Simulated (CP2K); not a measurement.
# C4H10O (2-methyl-1-propanol) at AM1

What is the energy change on altering one bond length of C4H10O (2-methyl-1-propanol) at AM1? 

The calculation is run with CP2K 2026.2.

4 further runs of the same task are left out: 3 that didn't finish, 1 set aside as unsound or not needed.

**1. The structure to begin with**

C4H10O: 15 atoms, total charge 0, spin state singlet. SMILES: `CC(C)CO`. The shape is that of a PBE0-D4/def2-TZVP optimisation. This is one conformer, not always the lowest.

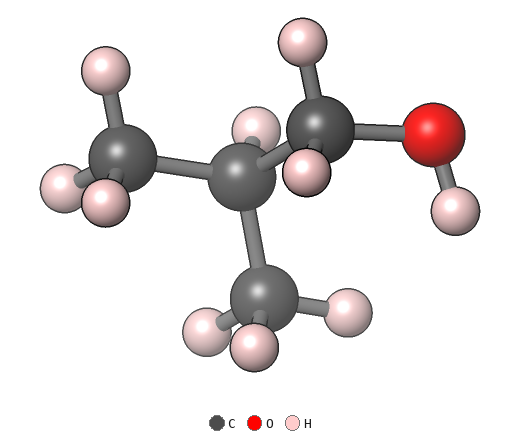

Viewed from a chosen angle; carbon dark grey, oxygen red, hydrogen pink.

**2. The energy at AM1**

molecule.pdb

```
HETATM    1 C    MOL A   1      -0.894  -0.093   1.101  1.00  0.00           C
HETATM    2 C    MOL A   1       0.345   0.123   0.246  1.00  0.00           C
HETATM    3 C    MOL A   1       1.129  -1.169   0.079  1.00  0.00           C
HETATM    4 C    MOL A   1      -0.012   0.687  -1.122  1.00  0.00           C
HETATM    5 O    MOL A   1      -0.648   1.946  -1.078  1.00  0.00           O
HETATM    6 H    MOL A   1      -1.432   0.841   1.286  1.00  0.00           H
HETATM    7 H    MOL A   1      -0.631  -0.507   2.078  1.00  0.00           H
HETATM    8 H    MOL A   1      -1.582  -0.796   0.619  1.00  0.00           H
HETATM    9 H    MOL A   1       0.984   0.864   0.743  1.00  0.00           H
HETATM   10 H    MOL A   1       2.031  -1.016  -0.518  1.00  0.00           H
HETATM   11 H    MOL A   1       0.523  -1.932  -0.422  1.00  0.00           H
HETATM   12 H    MOL A   1       1.433  -1.574   1.047  1.00  0.00           H
HETATM   13 H    MOL A   1       0.900   0.836  -1.706  1.00  0.00           H
HETATM   14 H    MOL A   1      -0.629  -0.046  -1.666  1.00  0.00           H
HETATM   15 H    MOL A   1      -1.516   1.834  -0.685  1.00  0.00           H
END
```

run.inp

```
&FORCE_EVAL
  METHOD QUICKSTEP
  &DFT
    CHARGE 0
    MULTIPLICITY 1
    &QS
      METHOD AM1
      EPS_DEFAULT 1.0E-10
      &SE
        &COULOMB
          CUTOFF [angstrom] 50
          RC_RANGE [angstrom] 0
        &END
        &EXCHANGE
          CUTOFF [angstrom] 50
          RC_RANGE [angstrom] 0
        &END
      &END
    &END
    &POISSON
      PERIODIC NONE
      POISSON_SOLVER ANALYTIC
    &END
    &SCF
      SCF_GUESS ATOMIC
      EPS_SCF 1.0E-07
      MAX_SCF 80
      ADDED_MOS 2
      &DIAGONALIZATION
        ALGORITHM STANDARD
      &END
      &MIXING
        METHOD DIRECT_P_MIXING
        ALPHA 0.4
      &END
    &END
    &PRINT
      &MOMENTS
        PERIODIC F
        REFERENCE COM
        MAX_MOMENT 1
      &END
      &MO ON
        ENERGIES T
        OCCUPATION_NUMBERS T
        NDIGITS 6
        &EACH
          QS_SCF 0
        &END
        ADD_LAST NUMERIC
      &END
      &HIRSHFELD OFF
      &END
    &END
  &END
  &SUBSYS
    &CELL
      ABC [angstrom] 15.6 15.9 15.8
      PERIODIC NONE
    &END
    &TOPOLOGY
      COORD_FILE_NAME molecule.pdb
      COORD_FILE_FORMAT PDB
      CONN_FILE_FORMAT OFF
      &CENTER_COORDINATES
      &END
    &END
  &END
&END

&GLOBAL
  PROJECT_NAME run
  RUN_TYPE ENERGY
  PRINT_LEVEL MEDIUM
&END
```

On the command line:

```console
$ OMP_NUM_THREADS=1 cp2k.psmp -i run.inp > run.out 2>&1
```

The log of the run:

```text
CP2K| version string:                                       CP2K version 2026.2
[...]
 GLOBAL| Method name                                                        CP2K
[...]
 GLOBAL| Run type                                                         ENERGY
[...]
                             - Atoms:                                         15
[...]
                             - Spherical basis functions:                     30
[...]
 Number of electrons:                                                         32
[...]
     1 P_Mix/Diag. 0.40E+00    0.0     0.76694235       -26.1653024901 -2.62E+01
[...]
    17 DIIS/Diag.  0.12E-06    0.0     0.00000008       -35.6950225938 -1.14E-13
  *** SCF run converged in    17 steps ***
  Core-core repulsion energy [eV]:                           2670.59357439849873
  Core Hamiltonian energy [eV]:                             -1516.04959994624096
  Two-electron integral energy [eV]:                        -4251.70987204358244
  Electronic energy [eV]:                                   -3641.90453596803172
  Total energy [eV]:                                         -971.31096156953333
  Atomic reference energy [eV]:                               968.14521702584307
  Heat of formation [kcal/mol]:                               -73.00380925742023
[...]
 SE_DIPOLE| Moment [Debye]          0.43159114       1.51353296      -0.59296157
 SE_DIPOLE| Derivative [a.u.]       0.00000000       0.00000000       0.00000000
 ENERGY| Total FORCE_EVAL ( QS ) energy [hartree]            -35.695022593843795
[...]
```

Run time: 1.2 s. Hardware: 1 thread of Intel Xeon at 2.70GHz, shared host; peak memory 0.25 GiB.

**3. The distorted shape, same level**

molecule.pdb

```
HETATM    1 C    MOL A   1      -1.661  -0.981   0.505  1.00  0.00           C
HETATM    2 C    MOL A   1      -0.422  -0.765  -0.350  1.00  0.00           C
HETATM    3 C    MOL A   1       0.362  -2.057  -0.517  1.00  0.00           C
HETATM    4 C    MOL A   1      -0.779  -0.201  -1.718  1.00  0.00           C
HETATM    5 O    MOL A   1      -1.415   1.058  -1.674  1.00  0.00           O
HETATM    6 H    MOL A   1      -2.199  -0.047   0.690  1.00  0.00           H
HETATM    7 H    MOL A   1      -1.398  -1.395   1.481  1.00  0.00           H
HETATM    8 H    MOL A   1      -2.349  -1.685   0.023  1.00  0.00           H
HETATM    9 H    MOL A   1       0.984   0.864   0.743  1.00  0.00           H
HETATM   10 H    MOL A   1       1.264  -1.904  -1.114  1.00  0.00           H
HETATM   11 H    MOL A   1      -0.244  -2.820  -1.018  1.00  0.00           H
HETATM   12 H    MOL A   1       0.666  -2.462   0.451  1.00  0.00           H
HETATM   13 H    MOL A   1       0.133  -0.052  -2.302  1.00  0.00           H
HETATM   14 H    MOL A   1      -1.396  -0.934  -2.262  1.00  0.00           H
HETATM   15 H    MOL A   1      -2.283   0.946  -1.281  1.00  0.00           H
END
```

qs.inp

```
&FORCE_EVAL
  METHOD QS
  &DFT
    &QS
      METHOD AM1
      EPS_DEFAULT 1.0E-10
      &SE
        &COULOMB
          CUTOFF [angstrom] 50
          RC_RANGE [angstrom] 0
        &END COULOMB
        &EXCHANGE
          CUTOFF [angstrom] 50
          RC_RANGE [angstrom] 0
        &END EXCHANGE
      &END SE
    &END QS
    &POISSON
      PERIODIC NONE
      POISSON_SOLVER ANALYTIC
    &END POISSON
    &SCF
      SCF_GUESS ATOMIC
      EPS_SCF 1.0E-07
      MAX_SCF 80
      ADDED_MOS 2
      &DIAGONALIZATION
        ALGORITHM STANDARD
      &END DIAGONALIZATION
      &MIXING
        METHOD DIRECT_P_MIXING
        ALPHA 0.4
      &END MIXING
    &END SCF
    &PRINT
      &MOMENTS
        PERIODIC F
        REFERENCE COM
        MAX_MOMENT 1
      &END MOMENTS
      &MO ON
        ENERGIES T
        OCCUPATION_NUMBERS T
        NDIGITS 6
        &EACH
          QS_SCF 0
        &END EACH
        ADD_LAST NUMERIC
      &END MO
      &HIRSHFELD OFF
      &END HIRSHFELD
    &END PRINT
  &END DFT
  &SUBSYS
    &CELL
      ABC 15.6 15.9 15.8
      PERIODIC NONE
    &END CELL
    &TOPOLOGY
      COORD_FILE_NAME molecule.pdb
      COORD_FILE_FORMAT PDB
      CONN_FILE_FORMAT OFF
      &CENTER_COORDINATES
      &END CENTER_COORDINATES
    &END TOPOLOGY
  &END SUBSYS
&END FORCE_EVAL

&GLOBAL
  PROJECT_NAME qs
  RUN_TYPE ENERGY
  PRINT_LEVEL MEDIUM
&END GLOBAL
```

On the command line:

```console
$ OMP_NUM_THREADS=1 cp2k.psmp -i qs.inp -o qs.out
```

The log of the run:

```text
CP2K| version string:                                       CP2K version 2026.2
[...]
 GLOBAL| Method name                                                        CP2K
[...]
 GLOBAL| Run type                                                         ENERGY
[...]
                             - Atoms:                                         15
[...]
                             - Spherical basis functions:                     30
[...]
 Number of electrons:                                                         32
[...]
     1 P_Mix/Diag. 0.40E+00    0.0     0.76439544       -26.3229793773 -2.63E+01
[...]
    17 DIIS/Diag.  0.72E-07    0.0     0.00000005       -35.4846368657  3.55E-14
  *** SCF run converged in    17 steps ***
  Core-core repulsion energy [eV]:                           2614.60692770903779
  Core Hamiltonian energy [eV]:                             -1508.04135846167765
  Two-electron integral energy [eV]:                        -4144.30328802077747
  Electronic energy [eV]:                                   -3580.19300247206593
  Total energy [eV]:                                         -965.58607476302836
  Atomic reference energy [eV]:                               968.14521702584307
  Heat of formation [kcal/mol]:                                59.01522723603754
[...]
 SE_DIPOLE| Moment [Debye]          0.72285442       1.85316617      -0.35513789
 SE_DIPOLE| Derivative [a.u.]       0.00000000       0.00000000       0.00000000
 ENERGY| Total FORCE_EVAL ( QS ) energy [hartree]            -35.484636865698420
[...]
```

Run time: 1.2 s. Hardware: 1 thread of Intel Xeon at 2.70GHz, shared host; peak memory 0.25 GiB.

**4. Results**

At AM1:

| quantity | value |
| --- | --- |
| first shape: total energy | -35.69502 Eh |
| first shape: dipole moment | 1.68 D |
| first shape: HOMO energy | -10.87 eV |
| first shape: LUMO energy | 3.55 eV |
| first shape: HOMO–LUMO gap | 14.42 eV |
| first shape: heat of formation | -73.0 kcal/mol |
| distorted shape: total energy | -35.48464 Eh |
| distorted shape: dipole moment | 2.02 D |
| distorted shape: HOMO energy | -8.00 eV |
| distorted shape: LUMO energy | -1.10 eV |
| distorted shape: HOMO–LUMO gap | 6.90 eV |
| distorted shape: heat of formation | 59.0 kcal/mol |
| energy change with the C2–H9 bond stretched from 1.097 to 2.414 Å | 5.725 eV |

What this shows: One bond (distorted shape) is far stretched, which a spin-restricted single reference describes badly. With the C2–H9 bond stretched from 1.097 to 2.414 Å the energy rises by 5.72 eV (132 kcal/mol). The first shape isn't relaxed at this level, so the change isn't measured from a minimum. A restricted reference can't describe the breaking bond well at this length.
